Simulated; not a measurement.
Molecular dynamics, with input and output: C4H15N3OSi (part 1 of 3)

System: C4H15N3OSi.
Method: RKS PBE0-D4/STO-3G.

It belongs to a series of runs on one base structure; here: dynamics from the start. Figures and captions count atoms from 1; the log counts them from 0 in places.

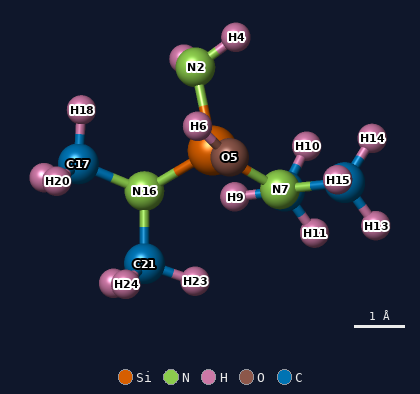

**Figure 1.** The starting structure (ball-and-stick view, seen at a tilt; atoms are numbered from 1 in the order of the input). Bond lengths as drawn: C–H 1.10 to 1.11 Å, C–N 1.48 Å, H–N 1.04 Å, H–O 1.01 Å, N–Si 1.75 to 1.76 Å and O–Si 1.70 Å.

**Input**
```yaml
crystal:
  periodic: [false, false, false]
  atoms:
    - { symbol: Si, position_ang: [-0.184215, -0.064064, 0.036011] }
    - { symbol: "N", position_ang: [-0.383179, -0.059903, 1.784633] }
    - { symbol: H, position_ang: [-1.389518, -0.040322, 2.059109] }
    - { symbol: H, position_ang: [0.030492, 0.792093, 2.22304] }
    - { symbol: O, position_ang: [1.482991, -0.108961, -0.274254] }
    - { symbol: H, position_ang: [1.849237, -0.73475, 0.434373] }
    - { symbol: "N", position_ang: [-0.703806, 1.286704, -0.93976] }
    - { symbol: C, position_ang: [-2.123828, 1.68748, -0.888471] }
    - { symbol: H, position_ang: [-2.751425, 0.787524, -0.792151] }
    - { symbol: H, position_ang: [-2.362621, 2.367346, -0.04431] }
    - { symbol: H, position_ang: [-2.41034, 2.210066, -1.817842] }
    - { symbol: C, position_ang: [0.206919, 2.440124, -1.084994] }
    - { symbol: H, position_ang: [0.027369, 2.95659, -2.04427] }
    - { symbol: H, position_ang: [0.095458, 3.195221, -0.279611] }
    - { symbol: H, position_ang: [1.245698, 2.074082, -1.074084] }
    - { symbol: "N", position_ang: [-1.189793, -1.394268, -0.480067] }
    - { symbol: C, position_ang: [-1.147134, -2.655828, 0.289408] }
    - { symbol: H, position_ang: [-0.980726, -2.426776, 1.353371] }
    - { symbol: H, position_ang: [-2.103858, -3.199307, 0.193649] }
    - { symbol: H, position_ang: [-0.344806, -3.345253, -0.0442] }
    - { symbol: C, position_ang: [-1.318107, -1.637206, -1.932885] }
    - { symbol: H, position_ang: [-2.278974, -2.132548, -2.15797] }
    - { symbol: H, position_ang: [-1.289666, -0.671392, -2.460516] }
    - { symbol: H, position_ang: [-0.511867, -2.278849, -2.34251] }
basis:
  gaussian: { orbitals: STO-3G }
hamiltonian:
  xc: pbe0
  dispersion: d4
md:
  timestep: 1.0
  n_steps: 65
  ensemble: nvt_langevin
  temperature: 300.0
  initial_velocities: maxwell_boltzmann
  seed: 352253
  friction: 0.01
```

Machine: 1 thread of Intel Xeon @ 2.50GHz (Skylake/Cascade Lake), 189 GiB of memory available, shared host.

Run as:
```bash
dft run input.yaml --threads 1 --pin off --max-ram 2048MiB --backend cpu --events-out ev --progress --plain --runs-dir out
```

**The program's output**
```
Engine: dft, x86_64-unknown-linux-gnu
Functional definition: PBE0
  parameter a = 0.25
  parameter kappa = 0.804
  parameter beta = 0.06672455060314922
  exchange = (1 - a)*pbe_x(kappa = kappa, mu = beta*pi^2/3) + a*exact_x
  correlation = pbe_c(beta = beta)
965 factors; integrals over basis functions are off by at most 1.5e-5 eV
mean field evaluation 1: about -18540.9127 eV, gradient 3.4e1 eV
mean field evaluation 2: about -18541.9308 eV, gradient 2.9e1 eV
mean field evaluation 4: about -18544.4286 eV, gradient 1.1e0 eV
mean field evaluation 8: about -18544.3655 eV, gradient 3.3e-2 eV
mean field -18544.36550386 eV, -681.4928624446 hartree, gradient 5.0e-5 eV, S^2 0.000000; 0 other end points of the search recorded, 0 dependent functions left out
the calculation of the forces begins
reference -18544.36553084 eV, -681.4928634360 hartree; 41, 41 occupied and 23, 23 virtual orbitals, 965 factors
md step     0: t =     0.00 fs  T =   287.5 K  F+E_penalty+E_count = -18544.93123701 eV  E_kin = 0.891894 eV  (22 SCF iters)
these checks for a lower state are left out or cut short: starts, cluster_reference, orbital_swaps, neighbouring_geometries, increment
965 factors; integrals over basis functions are off by at most 1.3e-5 eV
mean field evaluation 16: about -18544.3237 eV, gradient 1.4e-2 eV
mean field -18544.25472484 eV, -681.4887913904 hartree, gradient 2.1e-5 eV, S^2 0.000000; 0 other end points of the search recorded, 0 dependent functions left out
[... from here on the field's lines of each further geometry are left out, up to the last ...]
md step     1: t =     1.00 fs  T =   240.3 K  F+E_penalty+E_count = -18544.81907647 eV  E_kin = 0.745528 eV  (25 SCF iters, 3 dispersion substeps)
md step     2: t =     2.00 fs  T =   186.3 K  F+E_penalty+E_count = -18544.63182357 eV  E_kin = 0.577855 eV  (25 SCF iters, 3 dispersion substeps)
md step     3: t =     3.00 fs  T =   158.4 K  F+E_penalty+E_count = -18544.56473745 eV  E_kin = 0.491296 eV  (25 SCF iters, 3 dispersion substeps)
md step     4: t =     4.00 fs  T =   162.9 K  F+E_penalty+E_count = -18544.58569813 eV  E_kin = 0.505348 eV  (25 SCF iters, 3 dispersion substeps)
md step     5: t =     5.00 fs  T =   148.1 K  F+E_penalty+E_count = -18544.53882102 eV  E_kin = 0.459479 eV  (25 SCF iters, 3 dispersion substeps)
md step     6: t =     6.00 fs  T =   119.1 K  F+E_penalty+E_count = -18544.41372478 eV  E_kin = 0.369567 eV  (26 SCF iters, 3 dispersion substeps)
md step     7: t =     7.00 fs  T =   110.5 K  F+E_penalty+E_count = -18544.36293652 eV  E_kin = 0.342951 eV  (25 SCF iters, 3 dispersion substeps)
md step     8: t =     8.00 fs  T =   149.2 K  F+E_penalty+E_count = -18544.48035675 eV  E_kin = 0.462775 eV  (26 SCF iters, 3 dispersion substeps)
md step     9: t =     9.00 fs  T =   179.4 K  F+E_penalty+E_count = -18544.60453691 eV  E_kin = 0.556417 eV  (26 SCF iters, 3 dispersion substeps)
md step    10: t =    10.00 fs  T =   197.3 K  F+E_penalty+E_count = -18544.60821047 eV  E_kin = 0.612212 eV  (25 SCF iters, 3 dispersion substeps)
md step    11: t =    11.00 fs  T =   166.7 K  F+E_penalty+E_count = -18544.53869116 eV  E_kin = 0.517250 eV  (25 SCF iters, 3 dispersion substeps)
md step    12: t =    12.00 fs  T =   165.8 K  F+E_penalty+E_count = -18544.53151781 eV  E_kin = 0.514447 eV  (25 SCF iters, 3 dispersion substeps)
md step    13: t =    13.00 fs  T =   197.8 K  F+E_penalty+E_count = -18544.59332147 eV  E_kin = 0.613566 eV  (25 SCF iters, 3 dispersion substeps)
md step    14: t =    14.00 fs  T =   211.1 K  F+E_penalty+E_count = -18544.59099594 eV  E_kin = 0.654796 eV  (25 SCF iters, 3 dispersion substeps)
md step    15: t =    15.00 fs  T =   174.8 K  F+E_penalty+E_count = -18544.47440134 eV  E_kin = 0.542330 eV  (25 SCF iters, 3 dispersion substeps)
md step    16: t =    16.00 fs  T =   152.2 K  F+E_penalty+E_count = -18544.38912749 eV  E_kin = 0.472133 eV  (25 SCF iters, 3 dispersion substeps)
md step    17: t =    17.00 fs  T =   169.6 K  F+E_penalty+E_count = -18544.43431763 eV  E_kin = 0.526200 eV  (24 SCF iters, 3 dispersion substeps)
md step    18: t =    18.00 fs  T =   192.2 K  F+E_penalty+E_count = -18544.49951795 eV  E_kin = 0.596191 eV  (25 SCF iters, 3 dispersion substeps)
md step    19: t =    19.00 fs  T =   195.3 K  F+E_penalty+E_count = -18544.47777493 eV  E_kin = 0.605730 eV  (25 SCF iters, 3 dispersion substeps)
md step    20: t =    20.00 fs  T =   181.8 K  F+E_penalty+E_count = -18544.38348727 eV  E_kin = 0.564075 eV  (26 SCF iters, 3 dispersion substeps)
md step    21: t =    21.00 fs  T =   174.9 K  F+E_penalty+E_count = -18544.31146217 eV  E_kin = 0.542573 eV  (25 SCF iters, 3 dispersion substeps)
md step    22: t =    22.00 fs  T =   180.4 K  F+E_penalty+E_count = -18544.31935172 eV  E_kin = 0.559525 eV  (25 SCF iters, 3 dispersion substeps)
md step    23: t =    23.00 fs  T =   186.0 K  F+E_penalty+E_count = -18544.33675462 eV  E_kin = 0.576966 eV  (25 SCF iters, 3 dispersion substeps)
md step    24: t =    24.00 fs  T =   181.4 K  F+E_penalty+E_count = -18544.29480766 eV  E_kin = 0.562673 eV  (25 SCF iters, 3 dispersion substeps)
md step    25: t =    25.00 fs  T =   169.4 K  F+E_penalty+E_count = -18544.24692953 eV  E_kin = 0.525447 eV  (25 SCF iters, 3 dispersion substeps)
md step    26: t =    26.00 fs  T =   187.3 K  F+E_penalty+E_count = -18544.28235163 eV  E_kin = 0.580937 eV  (25 SCF iters, 3 dispersion substeps)
md step    27: t =    27.00 fs  T =   204.8 K  F+E_penalty+E_count = -18544.36107983 eV  E_kin = 0.635344 eV  (25 SCF iters, 3 dispersion substeps)
md step    28: t =    28.00 fs  T =   231.9 K  F+E_penalty+E_count = -18544.40925113 eV  E_kin = 0.719375 eV  (25 SCF iters, 3 dispersion substeps)
md step    29: t =    29.00 fs  T =   223.1 K  F+E_penalty+E_count = -18544.39429696 eV  E_kin = 0.692168 eV  (25 SCF iters, 3 dispersion substeps)
md step    30: t =    30.00 fs  T =   214.4 K  F+E_penalty+E_count = -18544.34629218 eV  E_kin = 0.665101 eV  (25 SCF iters, 3 dispersion substeps)
md step    31: t =    31.00 fs  T =   204.6 K  F+E_penalty+E_count = -18544.31490922 eV  E_kin = 0.634638 eV  (25 SCF iters, 3 dispersion substeps)
md step    32: t =    32.00 fs  T =   198.2 K  F+E_penalty+E_count = -18544.30576293 eV  E_kin = 0.614987 eV  (25 SCF iters, 3 dispersion substeps)
md step    33: t =    33.00 fs  T =   183.7 K  F+E_penalty+E_count = -18544.28070369 eV  E_kin = 0.570012 eV  (25 SCF iters, 3 dispersion substeps)
md step    34: t =    34.00 fs  T =   161.9 K  F+E_penalty+E_count = -18544.23237061 eV  E_kin = 0.502150 eV  (25 SCF iters, 3 dispersion substeps)
md step    35: t =    35.00 fs  T =   142.6 K  F+E_penalty+E_count = -18544.19770993 eV  E_kin = 0.442501 eV  (25 SCF iters, 3 dispersion substeps)
md step    36: t =    36.00 fs  T =   140.4 K  F+E_penalty+E_count = -18544.21065851 eV  E_kin = 0.435438 eV  (25 SCF iters, 3 dispersion substeps)
md step    37: t =    37.00 fs  T =   149.0 K  F+E_penalty+E_count = -18544.26016695 eV  E_kin = 0.462233 eV  (23 SCF iters, 3 dispersion substeps)
md step    38: t =    38.00 fs  T =   163.0 K  F+E_penalty+E_count = -18544.29906246 eV  E_kin = 0.505775 eV  (26 SCF iters, 3 dispersion substeps)
md step    39: t =    39.00 fs  T =   168.6 K  F+E_penalty+E_count = -18544.31919635 eV  E_kin = 0.523063 eV  (26 SCF iters, 3 dispersion substeps)
md step    40: t =    40.00 fs  T =   187.4 K  F+E_penalty+E_count = -18544.34473714 eV  E_kin = 0.581280 eV  (25 SCF iters, 3 dispersion substeps)
md step    41: t =    41.00 fs  T =   209.9 K  F+E_penalty+E_count = -18544.38375557 eV  E_kin = 0.651073 eV  (25 SCF iters, 3 dispersion substeps)
md step    42: t =    42.00 fs  T =   198.8 K  F+E_penalty+E_count = -18544.37647004 eV  E_kin = 0.616809 eV  (25 SCF iters, 3 dispersion substeps)
md step    43: t =    43.00 fs  T =   188.7 K  F+E_penalty+E_count = -18544.30769734 eV  E_kin = 0.585545 eV  (25 SCF iters, 3 dispersion substeps)
md step    44: t =    44.00 fs  T =   169.7 K  F+E_penalty+E_count = -18544.25581000 eV  E_kin = 0.526418 eV  (25 SCF iters, 3 dispersion substeps)
md step    45: t =    45.00 fs  T =   179.8 K  F+E_penalty+E_count = -18544.29096777 eV  E_kin = 0.557813 eV  (25 SCF iters, 3 dispersion substeps)
md step    46: t =    46.00 fs  T =   187.8 K  F+E_penalty+E_count = -18544.34180168 eV  E_kin = 0.582693 eV  (26 SCF iters, 3 dispersion substeps)
md step    47: t =    47.00 fs  T =   176.4 K  F+E_penalty+E_count = -18544.31630748 eV  E_kin = 0.547293 eV  (26 SCF iters, 3 dispersion substeps)
md step    48: t =    48.00 fs  T =   162.4 K  F+E_penalty+E_count = -18544.24730969 eV  E_kin = 0.503937 eV  (26 SCF iters, 3 dispersion substeps)
md step    49: t =    49.00 fs  T =   160.0 K  F+E_penalty+E_count = -18544.22106288 eV  E_kin = 0.496506 eV  (26 SCF iters, 3 dispersion substeps)
md step    50: t =    50.00 fs  T =   181.5 K  F+E_penalty+E_count = -18544.27820265 eV  E_kin = 0.563081 eV  (26 SCF iters, 3 dispersion substeps)
md step    51: t =    51.00 fs  T =   185.6 K  F+E_penalty+E_count = -18544.32410862 eV  E_kin = 0.575653 eV  (26 SCF iters, 3 dispersion substeps)
md step    52: t =    52.00 fs  T =   162.4 K  F+E_penalty+E_count = -18544.25739896 eV  E_kin = 0.503687 eV  (26 SCF iters, 3 dispersion substeps)
md step    53: t =    53.00 fs  T =   131.6 K  F+E_penalty+E_count = -18544.16216442 eV  E_kin = 0.408226 eV  (26 SCF iters, 3 dispersion substeps)
md step    54: t =    54.00 fs  T =   147.1 K  F+E_penalty+E_count = -18544.20979181 eV  E_kin = 0.456259 eV  (25 SCF iters, 3 dispersion substeps)
md step    55: t =    55.00 fs  T =   197.6 K  F+E_penalty+E_count = -18544.33481052 eV  E_kin = 0.613064 eV  (23 SCF iters, 3 dispersion substeps)
md step    56: t =    56.00 fs  T =   214.4 K  F+E_penalty+E_count = -18544.38266180 eV  E_kin = 0.665208 eV  (25 SCF iters, 3 dispersion substeps)
md step    57: t =    57.00 fs  T =   215.4 K  F+E_penalty+E_count = -18544.35650755 eV  E_kin = 0.668314 eV  (25 SCF iters, 3 dispersion substeps)
md step    58: t =    58.00 fs  T =   202.9 K  F+E_penalty+E_count = -18544.33573533 eV  E_kin = 0.629466 eV  (25 SCF iters, 3 dispersion substeps)
md step    59: t =    59.00 fs  T =   200.9 K  F+E_penalty+E_count = -18544.37449362 eV  E_kin = 0.623290 eV  (25 SCF iters, 3 dispersion substeps)
md step    60: t =    60.00 fs  T =   218.7 K  F+E_penalty+E_count = -18544.43517681 eV  E_kin = 0.678475 eV  (25 SCF iters, 3 dispersion substeps)
md step    61: t =    61.00 fs  T =   232.7 K  F+E_penalty+E_count = -18544.42396811 eV  E_kin = 0.722013 eV  (25 SCF iters, 3 dispersion substeps)
md step    62: t =    62.00 fs  T =   204.5 K  F+E_penalty+E_count = -18544.32774382 eV  E_kin = 0.634503 eV  (25 SCF iters, 3 dispersion substeps)
md step    63: t =    63.00 fs  T =   181.9 K  F+E_penalty+E_count = -18544.25822937 eV  E_kin = 0.564363 eV  (25 SCF iters, 3 dispersion substeps)
md step    64: t =    64.00 fs  T =   186.6 K  F+E_penalty+E_count = -18544.27262177 eV  E_kin = 0.578949 eV  (25 SCF iters, 3 dispersion substeps)
the calculation of the forces begins
reference -18543.72457073 eV, -681.4693085865 hartree; 41, 41 occupied and 23, 23 virtual orbitals, 969 factors
969 factors; integrals over basis functions are off by at most 2.7e-5 eV
mean field -18543.72454389 eV, -681.4693075998 hartree, gradient 2.5e-5 eV, S^2 0.000000; 1 other end points of the search recorded, 0 dependent functions left out
the calculation of the forces begins
reference -18543.72457073 eV, -681.4693085865 hartree; 41, 41 occupied and 23, 23 virtual orbitals, 969 factors
md step    65: t =    65.00 fs  T =   192.9 K  F+E_penalty+E_count = -18544.28591812 eV  E_kin = 0.598298 eV  (24 SCF iters, 3 dispersion substeps)
```

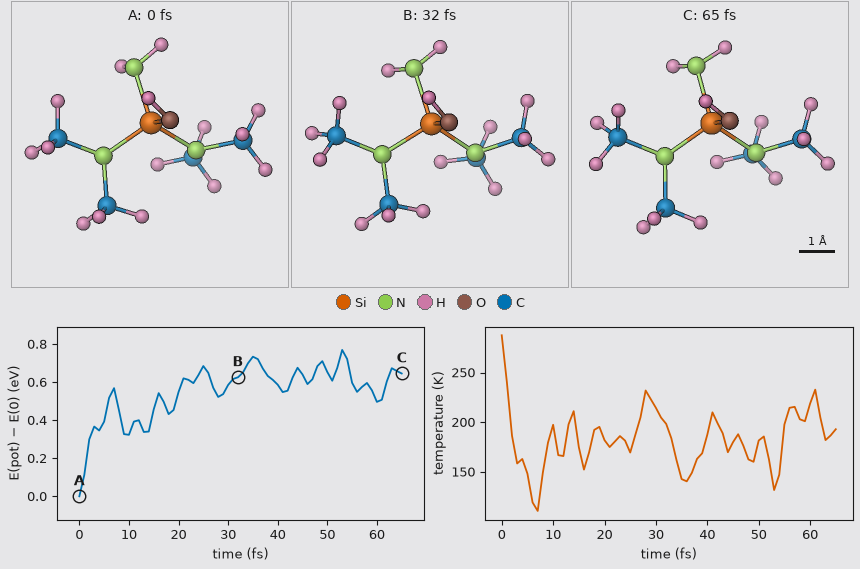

**Figure 2.** Frames of the molecular dynamics (ball-and-stick, seen at an oblique angle) above the curves, on which the letters mark them. The trajectory kept here has 66 frames over 65 fs. The temperature starts at 288 K, ranges from 111 to 288 K and averages 181 K over the second half. The potential energy ends 0.645 eV above its first value. After an unweighted best fit of the last frame on the first, the root-mean-square displacement is 0.35 Å, and H19 has moved furthest (0.90 Å).

```
Total energy: -18544.28594497 eV, -681.4899387090 hartree
Atom 0 at    -0.159150    -0.033184     0.112187 Å, force    -0.739735     0.292130     1.171016 eV/Å
Atom 1 at    -0.452409     0.030560     1.907446 Å, force    -0.146648    -0.674173    -1.238347 eV/Å
Atom 2 at    -1.424151    -0.325005     2.157527 Å, force     0.759515     0.655432    -0.248985 eV/Å
Atom 3 at    -0.372469     1.013429     2.260799 Å, force    -0.314503    -0.144984     0.005012 eV/Å
Atom 4 at     1.493581    -0.060738    -0.133258 Å, force     0.891826    -0.385075     0.307068 eV/Å
Atom 5 at     1.828755    -0.761771     0.530845 Å, force    -0.058931     0.375436    -0.288591 eV/Å
Atom 6 at    -0.674510     1.274398    -0.938990 Å, force     0.541497    -0.069436     0.099980 eV/Å
Atom 7 at    -2.085303     1.661705    -0.770377 Å, force    -1.148949     0.634654     0.630723 eV/Å
Atom 8 at    -2.708563     0.746623    -0.717827 Å, force     0.202726     0.204815    -0.218022 eV/Å
Atom 9 at    -2.345163     2.264026     0.137949 Å, force     0.566918    -0.402037     0.125393 eV/Å
Atom 10 at    -2.476576     2.318887    -1.566096 Å, force     0.368846    -0.377564    -0.564252 eV/Å
Atom 11 at     0.260892     2.427804    -0.925585 Å, force     0.597175     0.618422    -0.851069 eV/Å
Atom 12 at    -0.024860     3.132266    -1.758066 Å, force     0.364788    -0.450748     0.746058 eV/Å
Atom 13 at     0.215323     2.980425     0.034316 Å, force     0.071493     0.276004    -0.082721 eV/Å
Atom 14 at     1.343948     2.102155    -1.078424 Å, force    -1.536092     0.145255     0.132849 eV/Å
Atom 15 at    -1.060796    -1.381008    -0.458207 Å, force    -0.988703    -2.639077    -0.889732 eV/Å
Atom 16 at    -1.070532    -2.660735     0.374314 Å, force    -0.556794     0.413404    -0.789126 eV/Å
Atom 17 at    -0.223664    -2.744872     1.041809 Å, force     0.927539     0.156201     0.427500 eV/Å
Atom 18 at    -1.943642    -2.867313     1.023820 Å, force    -0.350220     0.866953    -0.213865 eV/Å
Atom 19 at    -1.046685    -3.531362    -0.282212 Å, force     0.263215    -0.223580    -0.429913 eV/Å
Atom 20 at    -1.133026    -1.718099    -1.954051 Å, force     0.279357     0.725408     0.313516 eV/Å
Atom 21 at    -2.086999    -2.193619    -2.260319 Å, force    -0.060089     0.108496     0.598159 eV/Å
Atom 22 at    -1.047398    -0.798771    -2.593542 Å, force     0.094875    -0.413684     0.869882 eV/Å
Atom 23 at    -0.341886    -2.426887    -2.297213 Å, force    -0.029105     0.307745     0.387466 eV/Å
Dipole moment:    -0.149421    -0.010766     0.203721 e Å
```

The PBE0-D4/STO-3G dynamics run behind this (24 atoms in its input) took 25 min of wall time on one thread of Intel Xeon at 2.5 GHz (Skylake/Cascade Lake). The machine was shared with other jobs. The program was a development build.
